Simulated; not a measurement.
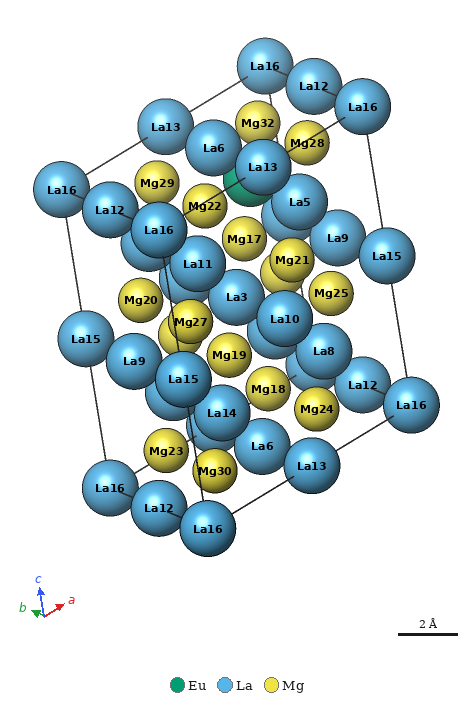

*The structure (spheres-only view of the cell of the calculation, seen slightly off an axis; atoms are numbered from 1 in the order of the input). An atom can appear more than once, as a periodic image.*

## Run report: La₁₅EuMg₁₆, single-point calculation (part 1 of 2)

- system: La₁₅EuMg₁₆ (defect cell, 32 atoms in the cell)
- method: DFT PBEsol, scalar-relativistic, plane waves, PAW, spin-polarised

It belongs to a series of runs on one base structure; here: search for the state of the open shells. Figures and captions count atoms from 1; the log counts them from 0 in places.

The input:
```yaml
crystal:
  lattice:
    - [-7.8169316287, 7.8169316287, 0.0]
    - [-7.8169316287, 0.0, 7.8169316287]
    - [0.0, 7.8169316287, 7.8169316287]
  atoms:
    - { symbol: Eu, position: [0.7482166288, 0.7451109153, 0.7593142888], spin: 6.0 }
    - { symbol: La, position: [0.75, 0.75, 0.25] }
    - { symbol: La, position: [0.5, 0.5, 0.5] }
    - { symbol: La, position: [0.25, 0.75, 0.75] }
    - { symbol: La, position: [0.75, 0.25, 0.75] }
    - { symbol: La, position: [0.5025439892, 0.4903486513, 0.0007515038] }
    - { symbol: La, position: [0.25, 0.75, 0.25] }
    - { symbol: La, position: [0.75, 0.25, 0.25] }
    - { symbol: La, position: [-0.0007998245, 0.5075071291, 0.4916551595] }
    - { symbol: La, position: [0.4978900725, 0.0023814749, 0.4972802169] }
    - { symbol: La, position: [0.25, 0.25, 0.75] }
    - { symbol: La, position: [0.0, 0.5, 0.0] }
    - { symbol: La, position: [0.5105985326, -0.0019440186, -0.0003433674] }
    - { symbol: La, position: [0.25, 0.25, 0.25] }
    - { symbol: La, position: [0.0, 0.0, 0.5] }
    - { symbol: La, position: [0.0, 0.0, 0.0] }
    - { symbol: Mg, position: [0.62684503, 0.6200413537, 0.6273656363] }
    - { symbol: Mg, position: [0.6256077981, 0.6245569654, 0.1251944021] }
    - { symbol: Mg, position: [0.375, 0.375, 0.375] }
    - { symbol: Mg, position: [0.1204213242, 0.6251420349, 0.629959962] }
    - { symbol: Mg, position: [0.6243632711, 0.1272120156, 0.6244483185] }
    - { symbol: Mg, position: [0.375, 0.375, 0.875] }
    - { symbol: Mg, position: [0.125, 0.625, 0.125] }
    - { symbol: Mg, position: [0.625, 0.125, 0.125] }
    - { symbol: Mg, position: [0.875, 0.375, 0.375] }
    - { symbol: Mg, position: [0.375, 0.875, 0.375] }
    - { symbol: Mg, position: [0.125, 0.125, 0.625] }
    - { symbol: Mg, position: [0.8743400899, 0.3672804062, 0.8808364476] }
    - { symbol: Mg, position: [0.377874835, 0.8683955108, 0.8837918213] }
    - { symbol: Mg, position: [0.125, 0.125, 0.125] }
    - { symbol: Mg, position: [0.8753462746, 0.873089117, 0.3751917471] }
    - { symbol: Mg, position: [0.8741622559, 0.8743855884, 0.8781225761] }
basis:
  ecutwfc: 420
  xc_grid: 2
kpoints:
  mp_grid: { grid: [1, 1, 1], shift: [0.0, 0.0, 0.0] }
hamiltonian:
  xc: pbesol
scf:
  occupations: { method: gaussian, width: 0.05 }
output:
  forces: true
  stress: false
  eigenvalues: true
  populations: true
  hubbard: { sites: [{ species: Eu, l: f }] }
magnetization:
  spin_polarized: true
```

Launch command:
```bash
dft run input.yaml --threads 8 --pin off --max-ram 14336MiB --backend cpu --events-out ev --progress --plain --runs-dir out
```

Log:
```
Warning: where an SCF of this run starts from atoms to list the orders of its open shells, Eu (site 0, from 0) starts with 6.32 μB on its 4f shell, in the place of the 6.00 μB that the deck gives it: an open f shell starts with all that it can hold by Hund's first rule. To start from spheres of the given moment, type scf.initial_density.shell_occupations: []
Eu: projections on atomic orbitals take those of the free atom [Kr 4d10] 4f7 5s2 5p6 5d0 6s2, of charge +0.00 (hamiltonian.pseudopotentials.projection_atoms); the dataset's partial waves leave at most 1.0e-3 of an orbital's norm unspanned inside its sphere
La: projections on atomic orbitals take those of the free atom [Kr 4d10] 4f0 5s2 5p6 5d1 6s2, of charge +0.00 (hamiltonian.pseudopotentials.projection_atoms); the dataset's partial waves leave at most 1.9e-5 of an orbital's norm unspanned inside its sphere
Engine: dft, x86_64-unknown-linux-gnu
Pseudopotentials: kind: paw
Pseudopotential: Eu, paw, valence charge 17, recommended cutoff 420 eV (normal), Eu.paw
Pseudopotential: La, paw, valence charge 11, recommended cutoff 420 eV (normal), La.paw
Pseudopotential: Mg, paw, valence charge 10, recommended cutoff 420 eV (normal), Mg.paw
Functional definition: PBEsol
  exchange = pbesol_x
  correlation = pbesol_c
Crystal: 32 atoms, lattice volume = 955.298 Å³
Basis set: ecut = 420 eV, 18643 PW (Γ), exchange–correlation on 150×150×150 points (8 copies of the dense FFT grid, shifted against one another)
Bands: 209, of which v1, the nominal top of the filled ones, is band 171 counted from 1 (170 counted from 0)
Symmetry: 1 space group operations
Space group: P1 (ITA 1), of the structure as read, at distance tolerance 9.8e-5 Å
Magnetic group: BNS 1.1 (UNI 1), of the structure as read, at distance tolerance 9.8e-5 Å
k-points: 1
Non-local potential: Eu, projectors of the file, l = 0: 3, l = 1: 2, l = 2: 2, l = 3: 3
Non-local potential: La, projectors of the file, l = 0: 3, l = 1: 2, l = 2: 2, l = 3: 3
Non-local potential: Mg, projectors of the file, l = 0: 3, l = 1: 2, l = 2: 1
PAW form: soft (Blöchl's): semilocal exchange-correlation on the pseudo side does not see the compensation charge
PAW frozen core: Eu, regenerated for the run's functional, and the local potential with it (the file was generated under x = pbe(κ = 0.804, μ = 0.2195149727645171), c = pbe(β = 0.06672455060314922))
PAW frozen core: La, regenerated for the run's functional, and the local potential with it (the file was generated under x = pbe(κ = 0.804, μ = 0.2195149727645171), c = pbe(β = 0.06672455060314922))
PAW frozen core: Mg, regenerated for the run's functional, and the local potential with it (the file was generated under x = pbe(κ = 0.804, μ = 0.2195149727645171), c = pbe(β = 0.06672455060314922))
PAW one-centre angular grid: Eu, 590 points (default); XC on 64 Gauss nodes
PAW one-centre angular grid: La, 590 points (default); XC on 64 Gauss nodes
PAW one-centre angular grid: Mg, 110 points (default); XC on 64 Gauss nodes
Initial density: superposition of atomic densities (chi_scale 0.1, normalization cell)
Starting moments: Σ|m| = 6 μB on 1 of 32 sites
Initial wavefunctions: pseudopotential atomic-orbital guess
Functional: x = pbesol(κ = 0.804, μ = 0.12345679012345678), c = pbesol(β = 0.046)
iter 1 solved again at ethr=2.56e-3 eV; its pass at ethr=3.10e-3 eV (dr2=8.77e0 eV) is discarded
SCF iter   1: F=—  HF=-131672.578489 eV  |F-HF|=—  |Δ(HF+E_count)|=         —  Δρ=1.17e-2 (↑1.17e-2 ↓1.04e-2)  dr2=8.98e0  dr2_m=2.77e-1  M=6.641 μB ∫|m|=7.965 μB  β_m=0.30  ethr=2.56e-3  ⟨swp⟩=1.0  Hψ=2497  notcnv=0
Mixer restart at iter 1: flushing history
preconditioner: auto → Kerker (q_TF=auto, 2.299 Å⁻¹)  [metal: Δε(μ)=0.017 eV  Ē_g=2.334 eV  σ=0.050 eV  W_gap=0.19  n_scr=180 (ndim 8)  ℏωp=11.1 eV  f_vac=0.000  D(μ)=95.33/eV (n_scr^D=1242)]
spin=Collinear: Kerker preconditioning applied to the charge; magnetization (m = ρ↑ − ρ↓) channel mixes plain (no charge-response kernel on spin).
SCF iter   2: F=—  HF=-131671.936474 eV  |F-HF|=—  |Δ(HF+E_count)|=   6.42e-1  Δρ=8.48e-3 (↑8.48e-3 ↓7.84e-3)  dr2=4.42e0  dr2_m=1.42e-1  M=7.110 μB ∫|m|=8.445 μB  β_m=0.65  ethr=2.56e-3  ⟨swp⟩=3.5  Hψ=515  notcnv=0
SCF iter   3: F=—  HF=-131671.168220 eV  |F-HF|=—  |Δ(HF+E_count)|=   7.68e-1  Δρ=3.96e-3 (↑3.96e-3 ↓2.17e-3)  dr2=5.47e-1  dr2_m=3.08e-2  M=8.571 μB ∫|m|=9.962 μB  β_m=0.74  ethr=1.29e-3  ⟨swp⟩=3.5  Hψ=899  notcnv=0  defer=38
SCF iter   4: F=—  HF=-131671.253003 eV  |F-HF|=—  |Δ(HF+E_count)|=   8.48e-2  Δρ=1.42e-3 (↑1.42e-3 ↓1.32e-3)  dr2=1.03e-1  dr2_m=6.97e-3  M=9.815 μB ∫|m|=10.669 μB  β_m=0.84  ethr=1.60e-4  ⟨swp⟩=3.5  Hψ=706  notcnv=0  defer=53
SCF iter   5: F=—  HF=-131671.286058 eV  |F-HF|=—  |Δ(HF+E_count)|=   3.31e-2  Δρ=1.92e-3 (↑1.92e-3 ↓8.68e-4)  dr2=9.21e-2  dr2_m=9.40e-3  M=10.939 μB ∫|m|=11.428 μB  β_m=0.77  ethr=3.01e-5  ⟨swp⟩=3.0  Hψ=698  notcnv=0  defer=53
SCF iter   6: F=—  HF=-131671.315978 eV  |F-HF|=—  |Δ(HF+E_count)|=   2.99e-2  Δρ=6.71e-4 (↑6.71e-4 ↓5.11e-4)  dr2=1.29e-2  dr2_m=1.88e-3  M=11.341 μB ∫|m|=11.797 μB  β_m=0.89  ethr=2.69e-5  ⟨swp⟩=3.0  Hψ=668  notcnv=0  defer=53
SCF iter   7: F=—  HF=-131671.325642 eV  |F-HF|=—  |Δ(HF+E_count)|=   9.66e-3  Δρ=5.35e-4 (↑5.35e-4 ↓3.25e-4)  dr2=7.51e-3  dr2_m=1.02e-3  M=11.539 μB ∫|m|=12.037 μB  β_m=0.93  ethr=3.78e-6  ⟨swp⟩=2.0  Hψ=668  notcnv=0  defer=53
SCF iter   8: F=—  HF=-131671.331805 eV  |F-HF|=—  |Δ(HF+E_count)|=   6.16e-3  Δρ=2.23e-4 (↑1.80e-4 ↓2.23e-4)  dr2=2.14e-3  dr2_m=2.54e-4  M=11.674 μB ∫|m|=12.239 μB  β_m=0.96  ethr=2.20e-6  ⟨swp⟩=2.5  Hψ=659  notcnv=0  defer=53
SCF iter   9: F=—  HF=-131671.333379 eV  |F-HF|=—  |Δ(HF+E_count)|=   1.57e-3  Δρ=1.79e-4 (↑1.79e-4 ↓1.44e-4)  dr2=1.08e-3  dr2_m=1.52e-4  M=11.724 μB ∫|m|=12.338 μB  β_m=0.98  ethr=6.26e-7  ⟨swp⟩=2.0  Hψ=599  notcnv=0  defer=53
SCF iter  10: F=—  HF=-131671.334652 eV  |F-HF|=—  |Δ(HF+E_count)|=   1.27e-3  Δρ=8.39e-5 (↑6.18e-5 ↓8.39e-5)  dr2=2.46e-4  dr2_m=3.23e-5  M=11.780 μB ∫|m|=12.469 μB  β_m=0.99  ethr=3.15e-7  ⟨swp⟩=3.0  Hψ=678  notcnv=0  defer=53
SCF iter  11: F=—  HF=-131671.334794 eV  |F-HF|=—  |Δ(HF+E_count)|=   1.42e-4  Δρ=5.00e-5 (↑4.99e-5 ↓5.00e-5)  dr2=7.81e-5  dr2_m=1.77e-5  M=11.775 μB ∫|m|=12.485 μB  β_m=1.00  ethr=7.20e-8  ⟨swp⟩=2.5  Hψ=747  notcnv=0  defer=53
SCF iter  12: F=—  HF=-131671.334666 eV  |F-HF|=—  |Δ(HF+E_count)|=   1.28e-4  Δρ=3.55e-5 (↑3.50e-5 ↓3.55e-5)  dr2=2.49e-5  dr2_m=9.43e-6  M=11.775 μB ∫|m|=12.506 μB  β_m=1.00  ethr=2.28e-8  ⟨swp⟩=3.0  Hψ=619  notcnv=0  defer=53
SCF iter  13: F=—  HF=-131671.334760 eV  |F-HF|=—  |Δ(HF+E_count)|=   9.35e-5  Δρ=2.05e-5 (↑2.05e-5 ↓1.98e-5)  dr2=7.21e-6  dr2_m=2.99e-6  M=11.775 μB ∫|m|=12.534 μB  β_m=1.00  ethr=7.29e-9  ⟨swp⟩=3.0  Hψ=738  notcnv=0  defer=53
SCF iter  14: F=—  HF=-131671.334788 eV  |F-HF|=—  |Δ(HF+E_count)|=   2.77e-5  Δρ=2.14e-5 (↑2.14e-5 ↓1.03e-5)  dr2=8.99e-6  dr2_m=1.49e-6  M=11.773 μB ∫|m|=12.548 μB  β_m=1.00  ethr=2.11e-9  ⟨swp⟩=4.0  Hψ=943  notcnv=0  defer=53
SCF iter  15: F=—  HF=-131671.334795 eV  |F-HF|=—  |Δ(HF+E_count)|=   7.07e-6  Δρ=8.36e-6 (↑8.36e-6 ↓7.71e-6)  dr2=9.15e-7  dr2_m=4.62e-7  M=11.773 μB ∫|m|=12.557 μB  β_m=1.00  ethr=2.11e-9  ⟨swp⟩=3.0  Hψ=678  notcnv=0  defer=53
SCF iter  16: F=—  HF=-131671.334799 eV  |F-HF|=—  |Δ(HF+E_count)|=   4.19e-6  Δρ=5.08e-6 (↑5.08e-6 ↓4.97e-6)  dr2=6.81e-7  dr2_m=1.83e-7  M=11.772 μB ∫|m|=12.561 μB  β_m=1.00  ethr=2.68e-10  ⟨swp⟩=3.0  Hψ=701  notcnv=0  defer=53
SCF iter  17: F=—  HF=-131671.334800 eV  |F-HF|=—  |Δ(HF+E_count)|=   1.58e-6  Δρ=3.70e-6 (↑3.70e-6 ↓3.29e-6)  dr2=1.96e-7  dr2_m=9.14e-8  M=11.772 μB ∫|m|=12.564 μB  β_m=1.00  ethr=1.99e-10  ⟨swp⟩=3.0  Hψ=686  notcnv=0  defer=53
SCF iter  18: F=—  HF=-131671.334801 eV  |F-HF|=—  |Δ(HF+E_count)|=   7.69e-7  Δρ=2.83e-6 (↑2.34e-6 ↓2.83e-6)  dr2=1.01e-7  dr2_m=5.43e-8  M=11.772 μB ∫|m|=12.564 μB  β_m=1.00  ethr=5.72e-11  ⟨swp⟩=3.0  Hψ=718  notcnv=0  defer=53
SCF iter  19: F=—  HF=-131671.334802 eV  |F-HF|=—  |Δ(HF+E_count)|=   6.37e-7  Δρ=1.94e-6 (↑1.94e-6 ↓1.82e-6)  dr2=5.01e-8  dr2_m=2.76e-8  M=11.772 μB ∫|m|=12.564 μB  β_m=1.00  ethr=2.94e-11  ⟨swp⟩=3.0  Hψ=696  notcnv=0  defer=53
SCF iter  20: F=—  HF=-131671.334802 eV  |F-HF|=—  |Δ(HF+E_count)|=   2.91e-7  Δρ=1.60e-6 (↑1.60e-6 ↓1.46e-6)  dr2=4.59e-8  dr2_m=1.68e-8  M=11.772 μB ∫|m|=12.565 μB  β_m=1.00  ethr=1.47e-11  ⟨swp⟩=3.0  Hψ=687  notcnv=0  defer=53
SCF iter  21: F=-131671.334802 eV  HF=-131671.334802 eV  |F-HF|=3.09e-9  |Δ(HF+E_count)|=   2.83e-7  Δρ=7.50e-7 (↑7.50e-7 ↓6.97e-7)  dr2=1.49e-8  dr2_m=3.40e-9  M=11.772 μB ∫|m|=12.564 μB  ethr=1.34e-11  ⟨swp⟩=17.5  Hψ=2953  notcnv=0
SCF 1 converged in 21 iterations: F = -131671.334802 eV  dr2 = 1.49e-8
  greatest PAW one-centre occupation: 1.001 electrons in one spin orbital (limit 2), on the Eu atom at site 0 (counted from 0), in its partial waves of l = 0
```

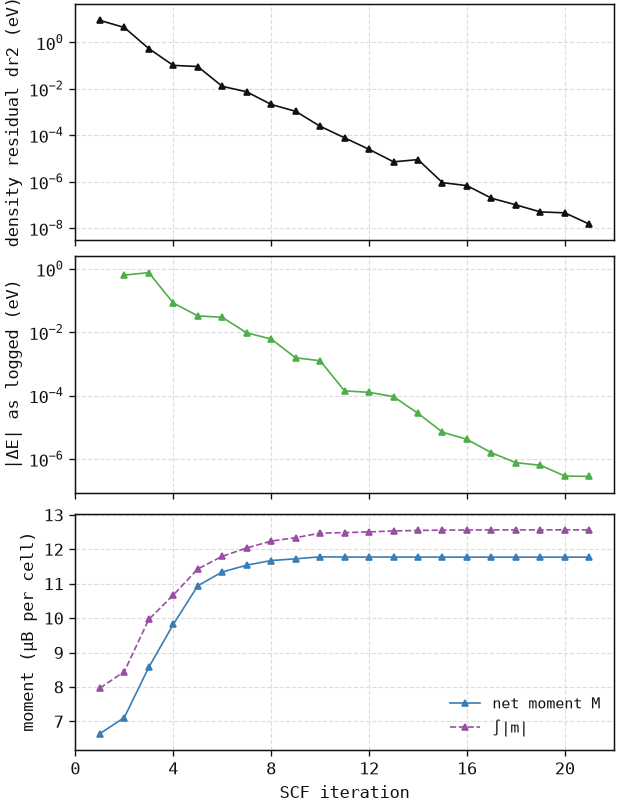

*Convergence of the self-consistent field: density residual dr2, size of the energy change and magnetic moment against the SCF iteration.*

The residual falls almost steadily, with no more than small rises. The net moment goes from 6.6 to 11.8 μB per cell.

```
SCF converged after 21 iterations
Magnetization: 11.7718 μB (176.8859 up, 165.1141 down)
Absolute magnetization: 12.5668 μB (∫|ρ↑−ρ↓|, with the PAW one-centre terms)
Spin contamination: 0.3890 ħ² per cell (⟨S²⟩ above its minimum at these occupations)
Per-site moments (μB) at R_I (Å): [(7.018542625921373, 1.362297797599419), (0.16074752541657128, 1.384618652854502), (0.19716707967298677, 1.3880071034182098), (0.15780034372977592, 1.394463785188275), (0.14343792927369683, 1.3777852074571988), (0.019503808796806715, 1.3603702711738652), (0.083554265230026, 1.3637052190413712), (0.14215323560094742, 1.3747202656414503), (-0.0011232430416166078, 1.3613471167220867), (0.00754267022796901, 1.386167250354894), (0.08672909161305177, 1.3938947040359282), (0.027888068937304215, 1.3778244323189122), (0.017850447177862588, 1.353716665843586), (0.04312907215612215, 1.39624265758318), (0.017145742466361878, 1.3958845205890686), (0.1880012632600451, 1.3675804088607717), (0.06786056441098176, 1.3777852074571988), (0.051997949077777786, 1.362297797599419), (0.02893587414900986, 1.3874354534389781), (0.038435671652675155, 1.3778244323189122), (0.04837666362717633, 1.3880071034182098), (0.04070670041260168, 1.372906224293195), (0.0368112551251396, 1.3653110560311739), (0.021101976863202865, 1.3603702711738652), (0.053848522702354955, 1.3906157380818185), (0.044031327605104635, 1.3871852815906174), (0.04640674249515971, 1.3884525548122328), (0.05383951597494691, 1.3675804088607717), (0.0698195190122049, 1.3637052190413712), (0.05884757503776858, 1.3962426575831801), (0.044919521415971865, 1.3613471167220867), (0.032598682195545736, 1.353716665843586)]
Free energy (F): -131671.334802 eV
Harris-Foulkes:  -131671.334802 eV  (|F-HF|=3.09e-9)
Internal energy: -131671.299599 eV  (E = F + TS)
E sigma→0 (E₀):  -131671.317201 eV
Entropy (-TS):   -0.035203 eV (-1.100 meV/atom)
Fermi energy:    8.788091 eV
--- Per-component energies (eV) ---
  E_band       = -6209.092165
  E_kinetic    = 4453.734072
  E_local      = -33602.200292  (includes V_loc(G=0)·N_el)
  E_nonlocal   = 3463.590621
  E_hartree    = 12042.642014
  E_xc         = -2699.105996
  E_vxc        = -2991.683082  (∫ρ·V_xc dr)
  E_paw        = -90710.533404  (= ΣΔE_a)
  E_vpaw       = -1617.818699  (= ΣTr[D̂ρ^β])
  E_aug_tail   = 0.000011  (compensation charges beyond the density's cutoff)
  E_ewald      = -24623.497894
  E_core_change = 4.071269  (= ΣΔE_core)
  E_smearing   = -0.035203  (= −TS)
  E_closure    = 0.000000  (closes the sum)
  Σ components = -131671.334802   (vs F -131671.334802, Δ=0.00e0)
```

Timing: the PBEsol single point behind this (32 atoms in its input) took 14 s of wall time on 8 threads of Intel Xeon Platinum 8259CL (Skylake/Cascade Lake), with a peak memory of 1.7 GiB. The host was shared, so the time is rough. The program was a development build.
